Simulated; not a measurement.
# C3H9Sn (charge −1): what the fields show

Input

```
crystal:
  periodic: [false, false, false]
  atoms:
    - {symbol: Sn, position_ang: [0.005259, 0.003649, 1.294533]}
    - {symbol: C, position_ang: [1.885278, -0.003884, 0.052513]}
    - {symbol: H, position_ang: [2.536189, 0.852070, 0.297047]}
    - {symbol: H, position_ang: [1.629852, 0.052465, -1.020747]}
    - {symbol: H, position_ang: [2.464351, -0.927932, 0.218918]}
    - {symbol: C, position_ang: [-0.939889, 1.631990, 0.056465]}
    - {symbol: H, position_ang: [-0.833726, 1.400096, -1.018394]}
    - {symbol: H, position_ang: [-0.459887, 2.606784, 0.246304]}
    - {symbol: H, position_ang: [-2.014707, 1.734281, 0.281573]}
    - {symbol: C, position_ang: [-0.943598, -1.627014, 0.062268]}
    - {symbol: H, position_ang: [-2.033202, -1.665090, 0.230053]}
    - {symbol: H, position_ang: [-0.527633, -2.617390, 0.311736]}
    - {symbol: H, position_ang: [-0.768298, -1.440035, -1.012268]}
basis:
  gaussian: {orbitals: def2-TZVPD, initial_orbitals: start.molden}
total_charge: -1
hamiltonian: {xc: pbe0, dispersion: d4}
scf: {omitted_lower_state_checks: [starts]}
output: {orbitals: {seedname: orbitals}}
```

Command:

```sh
dft run in.yaml --threads 4 --pin off --events-out ev --progress --plain --max-ram 3916MiB
```

Geometry: PBE0-D4/def2-SVPD; core potentials replace the inner electrons of Sn.

The calculation used RKS PBE0-D4/def2-TZVPD.

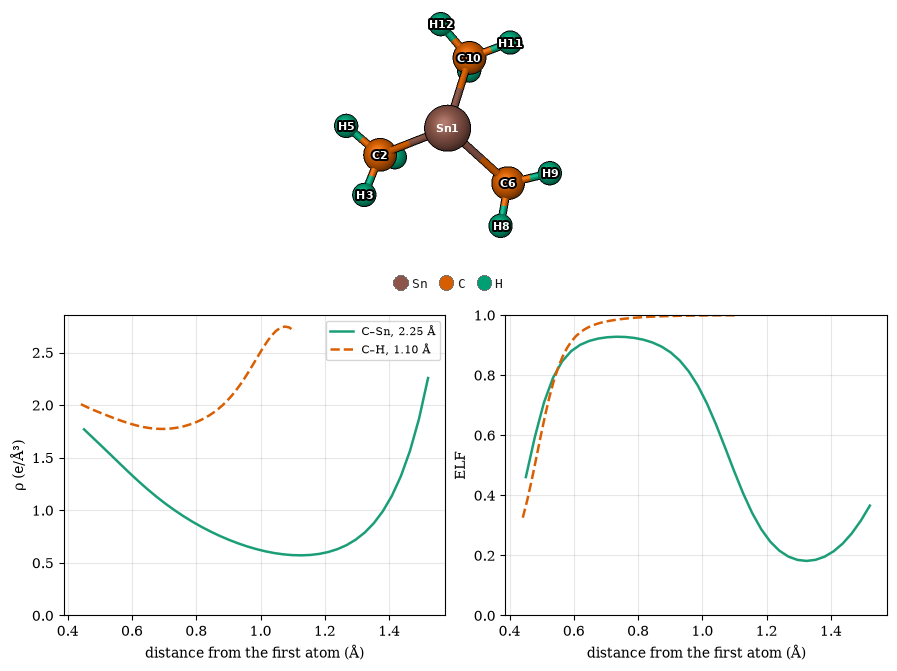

Figure 1. Electron density and ELF along straight lines between neighbouring atoms. The curves leave out the atomic cores. The structure is drawn too.

Question: What can be read from the curves?

Answer: C–Sn (2.25 Å): ρ is about 0.57 e/Å³ halfway; the ELF peaks at about 0.95 in the valence shell of C, 0.7 Å from its nucleus, and drops to about 0.20 between the two atoms.
C–H (1.10 Å): ρ at the midpoint is about 1.9 e/Å³; the ELF climbs to about 1 towards the hydrogen, as it does in any bond to H; a covalent bond by its length.

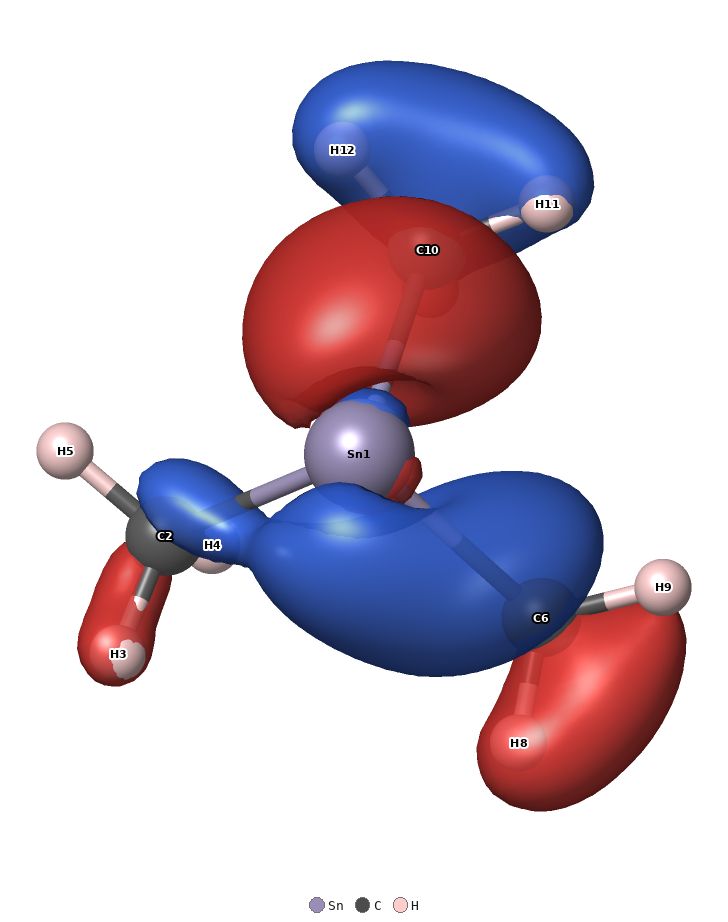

Figure 2. The HOMO−1 at ±0.1 Å⁻³ᐟ² (red and blue are the two phases), seen across its widest extent.

Question: What is the character of this orbital?

Answer: By Hirshfeld shares it lies mainly on C10 (about 35 %), Sn1 (about 25 %) and C6 (about 20 %). It is one of a degenerate set, so its orientation is arbitrary. Its energy is −2.33 eV.

Run time: the PBE0-D4/def2-TZVPD single point behind this (13 atoms in its input) took 3.5 s (wall time) on 4 threads of Arm Neoverse V1. The host was shared with other jobs. The program was a development build.
